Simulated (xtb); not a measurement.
**Run report: GeCl3 (charge −1), energy and gradient calculation**

The run: energy and gradient calculation of GeCl3, charge −1, SMILES [Cl][Ge-]([Cl])[Cl]. Method and program: GFN-FF (xtb 6.7.1).

The geometry comes from this level: GFN2-xTB.

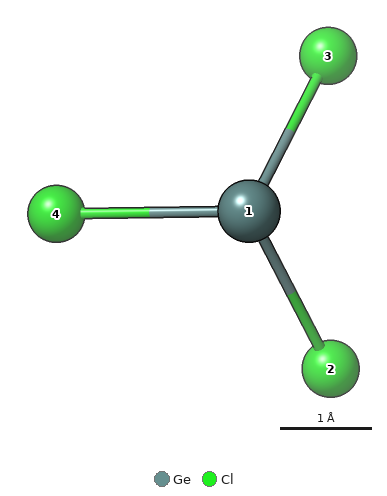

The input geometry (ball-and-stick view, seen on its broad side; atoms are numbered from 1 in the order of the input). Sticks mark near contacts.

### The input (mol.xyz)
```
4
Cl3Ge
Ge    -0.027940    -0.029210     0.862750
Cl     2.010860    -0.009880    -0.232880
Cl    -0.954550     1.764370    -0.268570
Cl    -1.028380    -1.725280    -0.361300
```

Machine: 1 thread of Intel Xeon @ 2.50GHz (Skylake/Cascade Lake), 176 GiB of memory available, shared host.

Run as:
```bash
xtb mol.xyz --grad --gff -c -1 > mol.out 2> xtb.err
```

### Log
```
* xtb version 6.7.1
   ID    Z sym.   atoms
    1   32 Ge     1
    2   17 Cl     2-4

           -------------------------------------------------
          |                Calculation Setup                |
           -------------------------------------------------

          program call               : xtb mol.xyz --grad --gff -c -1
          coordinate file            : mol.xyz
          omp threads                :                     1

          ==================== Thresholds ====================
          CN  :   150.00000
          rep :   500.00000
          disp:  2500.00000
          HB1 :   250.00000
          HB2 :   450.00000

          Pauling EN used:
          Z :17  EN :  3.16
          Z :32  EN :  2.01
          electric field strengths (au): 0.000

           -------------------------------------------------
          |           Force Field Initialization            |
           -------------------------------------------------

          distances ...
          ----------------------------------------
          generating topology and atomic info file ...
          pair mat ...
          computing topology distances matrix with Floyd-Warshall algo ...
          making topology EEQ charges ...
          #fragments for EEQ constrain: 1
          ----------------------------------------
          generating topology and atomic info file ...
          pair mat ...
          computing topology distances matrix with Floyd-Warshall algo ...
          making topology EEQ charges ...
          #fragments for EEQ constrain: 1
          rings ...
          # BATM   0
          # H in HB   0

  atom   neighbors  erfCN metchar sp-hybrid imet pi  qest     coordinates
    1  Ge      3    2.69   0.05         3    0    0   0.268   -0.052799   -0.055199    1.630361
    2  Cl      1    0.94   0.00         0    0    0  -0.423    3.799975   -0.018670   -0.440079
    3  Cl      1    0.94   0.00         0    0    0  -0.423   -1.803838    3.334176   -0.507524
    4  Cl      1    0.94   0.00         0    0    0  -0.423   -1.943357   -3.260307   -0.682758

          #atoms :   4
          #bonds :   3
          #angl  :   3
          #tors  :   0
          #nmol  :   1
          #optfrag :   1
           -------------------------------------------------
          |                   G F N - F F                   |
          |          A general generic force-field          |
          |                  Version 1.0.3                  |
           -------------------------------------------------
          Number of HB bonds (bound hydrogen)     0
          Number of HB bonds (unbound hydrogen)   0
          Number of XB bonds                      0

 E+G (total)                   0 d,  0 h,  0 min,  0.000 sec
 distance/D3 list               ...        0 min,  0.000 sec (  1.697%)
 non bonded repulsion           ...        0 min,  0.000 sec ( 17.855%)
 dCN                            ...        0 min,  0.000 sec (  3.343%)
 EEQ energy and q               ...        0 min,  0.000 sec ( 13.383%)
 D3                             ...        0 min,  0.000 sec ( 11.376%)
 EEQ gradient                   ...        0 min,  0.000 sec (  7.463%)
 bonds                          ...        0 min,  0.000 sec (  8.134%)
 bend and torsion               ...        0 min,  0.000 sec (  5.305%)
 bonded ATM                     ...        0 min,  0.000 sec (  0.984%)
 HB/XB (incl list setup)        ...        0 min,  0.000 sec ( 16.859%)

         :::::::::::::::::::::::::::::::::::::::::::::::::::::
         ::                     SUMMARY                     ::
         :::::::::::::::::::::::::::::::::::::::::::::::::::::
         :: total energy              -1.260352814394 Eh    ::
         :: gradient norm              0.035726082586 Eh/a0 ::
         ::.................................................::
         :: bond energy               -0.100255117011 Eh    ::
         :: angle energy               0.004837224698 Eh    ::
         :: torsion energy             0.000000000000 Eh    ::
         :: repulsion energy           0.007238304566 Eh    ::
         :: electrostat energy        -1.169231029098 Eh    ::
         :: dispersion energy         -0.002942197551 Eh    ::
         :: HB energy                  0.000000000000 Eh    ::
         :: XB energy                  0.000000000000 Eh    ::
         :: bonded atm energy          0.000000000000 Eh    ::
         :: external energy            0.000000000000 Eh    ::
         :: add. restraining           0.000000000000 Eh    ::
         :: total charge              -1.000000000000 e     ::
         :::::::::::::::::::::::::::::::::::::::::::::::::::::

           -------------------------------------------------
          |                Property Printout                |
           -------------------------------------------------

molecular dipole:
                 x           y           z       tot (Debye)
 q only:       -0.028      -0.027       0.948       2.413

           -------------------------------------------------
          | TOTAL ENERGY               -1.260352814394 Eh   |
          | GRADIENT NORM               0.035726082586 Eh/α |
           -------------------------------------------------
########################################################################
[WARNING] Runtime exception occurred
-1- gfnff_setup: Could not read topology file.
########################################################################

------------------------------------------------------------------------
------------------------------------------------------------------------
 total:
 *  cpu-time:     0 d,  0 h,  0 min,  0.002 sec
 * ratio c/w:     0.999 speedup
 SCF:
 *  cpu-time:     0 d,  0 h,  0 min,  0.000 sec
 * ratio c/w:     0.994 speedup
```

### Standard error
```
normal termination of xtb
```

### Summary

```tsv
quantity	value
outcome	converged
total energy	−1.260353 hartree
dispersion energy	−0.002942 hartree
largest force	0.946 eV/Å
peak memory	0.07 GiB
```
